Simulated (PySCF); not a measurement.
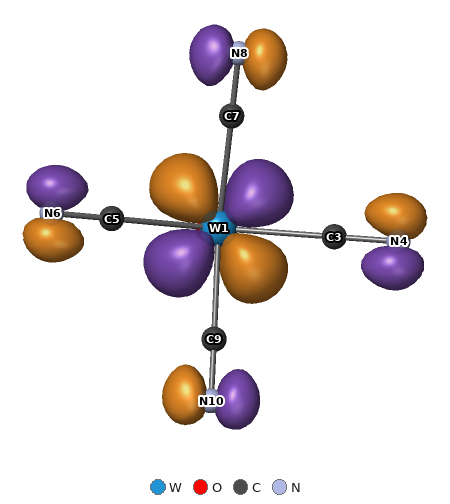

Figure. C₄N₄OW (charge −1, doublet). The HOMO (α) at ±0.15 Å⁻³ᐟ² (orange and purple are the two phases), seen across its widest extent.

Core potentials replace the inner electrons of W.

Computed with UKS r2SCAN, W def2-SVP with ECP60, O def2-SVP, C def2-SVP, N def2-SVP; non-relativistic Hamiltonian with scalar-relativistic core potentials where named; density fitting (PySCF 2.14.0).

The calculation's input:

```
mol = gto.M(atom='''
W     -0.28645     0.00009     0.07242
O     -1.26876     0.00106     1.45495
C     -1.50808     0.00022    -1.66784
N     -2.20979     0.00055    -2.60637
C      1.74733    -0.00071     0.68069
N      2.85813    -0.00136     1.05381
C      0.13052     2.00158    -0.50292
N      0.34432     3.11668    -0.79326
C      0.12928    -2.00201    -0.50155
N      0.34629    -3.11610    -0.79309''',
    basis={'W': 'def2-SVP', 'O': 'def2-SVP', 'C': 'def2-SVP', 'N': 'def2-SVP'},
    ecp={'W': 'def2-SVP'},
    charge=-1, spin=1)
mf = dft.UKS(mol, xc='R2SCAN')
mf.grids.atom_grid = (75, 302)  # f atoms: at least (60, 302), unpruned
mf = mf.density_fit()  # W def2-universal-JKFIT, O def2-universal-JKFIT, C def2-universal-JKFIT, N def2-universal-JKFIT
mf.conv_tol = 1e-09; mf.max_cycle = 55
mf.kernel(dm0)
```

Command:

```sh
OMP_NUM_THREADS=4 python run.py
```

Question: What is the character of this orbital?

Answer: By Hirshfeld shares it lies mainly on W1 (about 55 %), N4 (about 10 %), N8 (about 10 %), N6 (about 10 %) and N10 (about 10 %). Its energy is −2.99 eV.

Timing: the PySCF run behind this (10 atoms in its input) took 2.1 min of wall time on 4 threads of Intel Xeon 6975P-C (Granite Rapids). The host was shared, so the time is rough.
